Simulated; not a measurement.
**Nudged elastic band, with input and output: Si$_{2}$H$_{6}$Cl$_{2}$O (part 2 of 2)**

Si$_{2}$H$_{6}$Cl$_{2}$O; RKS B3LYP-D4/def2-SVP. It belongs to a series of runs on one base structure; here: band between the two ends.

Geometry of the input (Å):
```
Si -0.5522  0.8334  -0.9422
Si 1.0394  -0.8324  -0.4954
Cl -0.2677  1.5327  -2.8893
Cl -0.2120  2.4580  0.3443
H  -1.9802  0.4579  -0.8419
H  -0.6831  -1.0537  2.2176
O  -0.9610  -0.2887  1.6972
H  0.3632  -2.1451  -0.2726
H  1.8456  -0.4695  0.7069
H  1.9664  -0.9682  -1.6596
H  -0.5585  0.4757  2.1353
```

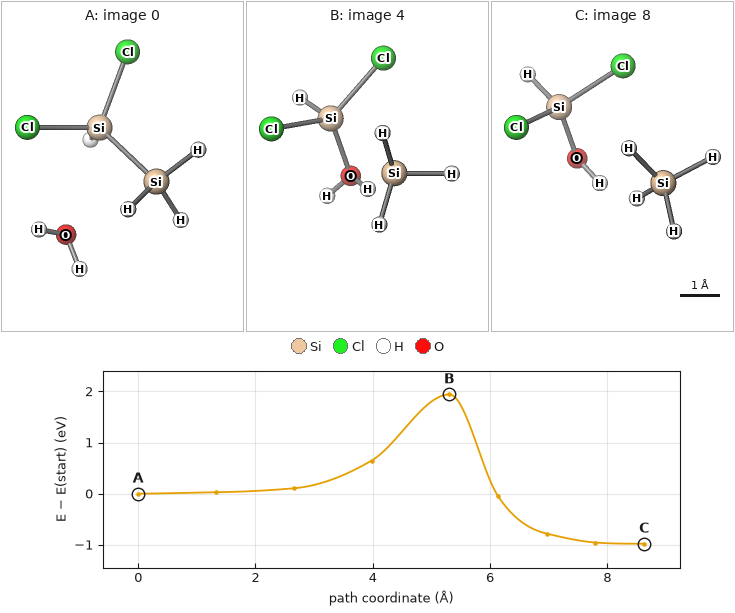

Images of the last band (counted from 0; ball-and-stick, seen at a tilt) above the energy along the path; the line is a cubic interpolation that uses the forces. The highest image is number 4, 1.941 eV above the start and 2.920 eV above the end (the climbing image); the end lies 0.979 eV below the start. The path is 8.63 Å long. The band converged in 31 iterations.

```
Total energy: -42933.88985936 eV, -1577.7913506957 hartree
Atom 0 at    -0.831901     0.908532    -0.322112 Å, force    -0.002803    -0.003264     0.005127 eV/Å
Atom 1 at     1.304376    -0.965682    -0.200753 Å, force    -0.001745    -0.000148    -0.000141 eV/Å
Atom 2 at    -1.099583     0.198239    -2.265818 Å, force     0.000251     0.000551     0.001239 eV/Å
Atom 3 at     0.629688     2.358738     0.043740 Å, force    -0.002955    -0.002627    -0.000711 eV/Å
Atom 4 at    -2.050015     1.743979    -0.182686 Å, force    -0.000955     0.000247     0.000938 eV/Å
Atom 5 at    -0.285701    -0.618003     0.943585 Å, force    -0.017365     0.000073     0.010296 eV/Å
Atom 6 at    -1.309678    -0.169943     1.093255 Å, force     0.028790     0.006233    -0.020928 eV/Å
Atom 7 at     1.053893    -2.373278    -0.655682 Å, force     0.000502     0.000343    -0.000195 eV/Å
Atom 8 at     2.293476    -1.016172     0.932016 Å, force     0.000471    -0.000019    -0.000416 eV/Å
Atom 9 at     1.971750    -0.238113    -1.320386 Å, force     0.000224    -0.000083    -0.000002 eV/Å
Atom 10 at    -1.676507     0.171803     1.934939 Å, force    -0.004415    -0.001304     0.004792 eV/Å
Dipole moment:    -0.517163     0.044669     0.680865 e Å
this run last wrote the band of iteration 31 to [file]
```

The last band as extended XYZ (Å, eV, eV/Å)
```
11
Properties=species:S:1:pos:R:3:forces:R:3 image=0 energy=-42935.83080
Si   -0.5522    0.8334   -0.9422   -0.0038   0.0071   0.0056
Si    1.0394   -0.8324   -0.4954    0.0213  -0.0238  -0.0031
Cl   -0.2677    1.5327   -2.8893    0.0039  -0.0015  -0.0001
Cl   -0.2120    2.4580    0.3443   -0.0006  -0.0035   0.0034
H    -1.9802    0.4579   -0.8419    0.0009  -0.0050  -0.0012
H    -0.6831   -1.0537    2.2176    0.0044  -0.0131   0.0115
O    -0.9610   -0.2887    1.6972   -0.0070   0.0069  -0.0161
H     0.3632   -2.1451   -0.2726    0.0113   0.0260  -0.0014
H     1.8456   -0.4695    0.7069   -0.0176  -0.0043  -0.0215
H     1.9664   -0.9682   -1.6596   -0.0160   0.0010   0.0184
H    -0.5585    0.4757    2.1353    0.0031   0.0103   0.0046
11
Properties=species:S:1:pos:R:3:forces:R:3 image=1 energy=-42935.80321
Si   -0.5164    0.7809   -0.8661   -0.0035  -0.0189  -0.0107
Si    1.0646   -0.9229   -0.5763   -0.0003   0.0016  -0.0012
Cl   -0.4135    1.3816   -2.8656    0.0055   0.0093   0.0084
Cl    0.0046    2.4315    0.3179   -0.0067   0.0082   0.0143
H    -1.9396    0.4704   -0.6066   -0.0014  -0.0055  -0.0087
H    -0.2118   -0.5327    2.3199    0.0022   0.0213   0.0018
O    -0.9907   -0.3217    1.7856   -0.0103  -0.0173  -0.0081
H     0.4163   -2.2467   -0.8023   -0.0013  -0.0027   0.0001
H     1.6458   -0.8820    0.7964    0.0007  -0.0023  -0.0017
H     2.1643   -0.7346   -1.5656   -0.0010  -0.0047  -0.0019
H    -1.2238    0.5764    2.0628    0.0160   0.0110   0.0076
11
Properties=species:S:1:pos:R:3:forces:R:3 image=2 energy=-42935.72607
Si   -0.4520    0.8971   -0.8605    0.0053   0.0104  -0.0338
Si    1.0844   -0.8263   -0.5086   -0.0064  -0.0051  -0.0103
Cl   -0.7607    0.9703   -2.9279    0.0319   0.0556  -0.0321
Cl    0.5052    2.6460   -0.2284   -0.0252   0.0126   0.0010
H    -1.8091    0.9209   -0.2733    0.0006  -0.0534  -0.0181
H    -0.2986   -0.6468    2.3566    0.0146   0.0110   0.0703
O    -0.9942   -0.5180    1.6980    0.0290  -0.0077   0.0377
H     0.4858   -2.1729   -0.7240   -0.0303   0.0051  -0.0025
H     1.6840   -0.7524    0.8554   -0.0238   0.0103  -0.0050
H     2.1734   -0.6070   -1.5054    0.0050  -0.0281  -0.0049
H    -1.6184    0.0892    2.1182   -0.0009  -0.0107  -0.0023
11
Properties=species:S:1:pos:R:3:forces:R:3 image=3 energy=-42935.18324
Si   -0.5408    0.8377   -0.5866    0.1679  -0.0425  -0.1462
Si    1.1894   -0.7963   -0.4042   -0.0667   0.1013  -0.1117
Cl   -1.0159    0.4432   -2.6027    0.0625   0.1490  -0.1983
Cl    0.6897    2.5183   -0.2115    0.0248   0.0875  -0.1279
H    -1.8435    1.3846   -0.1290    0.1154  -0.2041   0.0185
H    -0.4224   -0.7468    1.6825   -0.0757  -0.0811   0.4108
O    -1.2817   -0.4237    1.3773    0.0055  -0.1494   0.1620
H     0.8005   -2.2134   -0.6807   -0.1329   0.0985  -0.0191
H     1.9188   -0.8131    0.9126   -0.2154   0.1155  -0.0006
H     2.1376   -0.3258   -1.4442    0.1041  -0.0377  -0.0573
H    -1.6319    0.1355    2.0865    0.0105  -0.0369   0.0698
11
Properties=species:S:1:pos:R:3:forces:R:3 image=4 energy=-42933.88958
Si   -0.8319    0.9085   -0.3221   -0.0028  -0.0033   0.0051
Si    1.3044   -0.9657   -0.2008   -0.0017  -0.0001  -0.0001
Cl   -1.0996    0.1982   -2.2658    0.0003   0.0006   0.0012
Cl    0.6297    2.3587    0.0437   -0.0030  -0.0026  -0.0007
H    -2.0500    1.7440   -0.1827   -0.0010   0.0002   0.0009
H    -0.2857   -0.6180    0.9436   -0.0174   0.0001   0.0103
O    -1.3097   -0.1699    1.0933    0.0288   0.0062  -0.0209
H     1.0539   -2.3733   -0.6557    0.0005   0.0003  -0.0002
H     2.2935   -1.0162    0.9320    0.0005   0.0000  -0.0004
H     1.9717   -0.2381   -1.3204    0.0002  -0.0001   0.0000
H    -1.6765    0.1718    1.9349   -0.0044  -0.0013   0.0048
11
Properties=species:S:1:pos:R:3:forces:R:3 image=5 energy=-42935.88216
Si   -1.1077    1.0282   -0.2334   -0.6422   0.3058   0.2484
Si    1.4120   -1.0961   -0.0926    0.2393  -0.3191   0.2023
Cl   -1.0614    0.1262   -2.0996    0.0532  -0.0812   0.4184
Cl    0.5580    2.2477    0.0502   -0.1401  -0.2715   0.0814
H    -2.2271    1.9474   -0.2820   -0.3974   0.5110  -0.1415
H     0.1586   -0.7094    0.6541    1.0522  -0.2421  -0.6967
O    -1.4974   -0.0386    0.9921   -0.4212   0.2859  -0.2192
H     1.1459   -2.4589   -0.6197    0.1765  -0.1936  -0.0101
H     2.4391   -1.0730    0.9757    0.3456  -0.1928   0.0309
H     1.8981   -0.2480   -1.2235   -0.1984  -0.0050   0.1865
H    -1.7183    0.2746    1.8787   -0.0677   0.2026  -0.1005
11
Properties=species:S:1:pos:R:3:forces:R:3 image=6 energy=-42936.61240
Si   -1.3548    1.2053   -0.2775   -0.1082   0.0681  -0.0015
Si    1.5771   -1.2540   -0.0356    0.0757  -0.0646   0.0110
Cl   -1.1513    0.1072   -2.0070   -0.0406   0.0086   0.0430
Cl    0.4017    2.2271    0.1307   -0.0698  -0.0076   0.0520
H    -2.4043    2.2130   -0.4884   -0.0793   0.1105  -0.0663
H     0.3397   -0.8403    0.6621    0.0755  -0.0594  -0.0007
O    -1.7624    0.1554    0.9249   -0.1093   0.0779  -0.0353
H     1.3597   -2.6242   -0.5763    0.0939  -0.0620  -0.0045
H     2.6787   -1.2445    0.9671    0.1045  -0.0770  -0.0177
H     1.9156   -0.3270   -1.1481    0.0054  -0.0198   0.0280
H    -1.5999    0.3821    1.8482    0.0523   0.0254  -0.0079
11
Properties=species:S:1:pos:R:3:forces:R:3 image=7 energy=-42936.78705
Si   -1.4679    1.3520   -0.3025   -0.0183   0.0147   0.0155
Si    1.6372   -1.3234    0.0352    0.0096  -0.0104   0.0064
Cl   -1.1962    0.0864   -1.9197   -0.0103  -0.0002   0.0148
Cl    0.3275    2.3203    0.0527   -0.0129   0.0143  -0.0093
H    -2.5134    2.3294   -0.6392   -0.0173   0.0206  -0.0187
H     0.4053   -0.9262    0.7744    0.0109  -0.0143   0.0157
O    -1.9665    0.5408    1.0351   -0.0411   0.0596   0.0107
H     1.4209   -2.6827   -0.5335    0.0103  -0.0079   0.0008
H     2.7658   -1.3533    1.0078    0.0158  -0.0170   0.0014
H     1.9260   -0.3507   -1.0479   -0.0002  -0.0007   0.0124
H    -1.3388    0.0074    1.5378    0.0534  -0.0588  -0.0497
11
Properties=species:S:1:pos:R:3:forces:R:3 image=8 energy=-42936.80946
Si   -1.5077    1.3731   -0.3593   -0.0164   0.0067   0.0031
Si    1.6496   -1.3353    0.1261    0.0052  -0.0113   0.0019
Cl   -1.1449    0.0307   -1.8978    0.0031   0.0045   0.0027
Cl    0.1872    2.5382   -0.1493    0.0038  -0.0039  -0.0043
H    -2.6606    2.2214   -0.7011    0.0033  -0.0023  -0.0039
H     0.5432   -0.8804    1.0220    0.0074   0.0003  -0.0050
O    -1.8651    0.5790    1.0323   -0.0041  -0.0031  -0.0034
H     1.1718   -2.4990   -0.6694    0.0017   0.0106   0.0016
H     2.7934   -1.7498    0.9879   -0.0076   0.0027  -0.0041
H     2.0563   -0.2163   -0.7615   -0.0038  -0.0044   0.0063
H    -1.2235   -0.0614    1.3702    0.0074   0.0003   0.0051
```

Summary

| quantity | value |
| --- | --- |
| outcome | converged |
| highest image above the start | 1.941 eV |
| highest image above the end | 2.920 eV |
| wall time | 11 min (CPU time 21 min) |
| peak memory | 0.31 GiB |

Remarks

Whether the highest image is a saddle point, and of what order, was not checked.

Hardware: 2 threads of Intel Xeon 6975P-C (Granite Rapids). The host was shared with other jobs. The program was a development build.
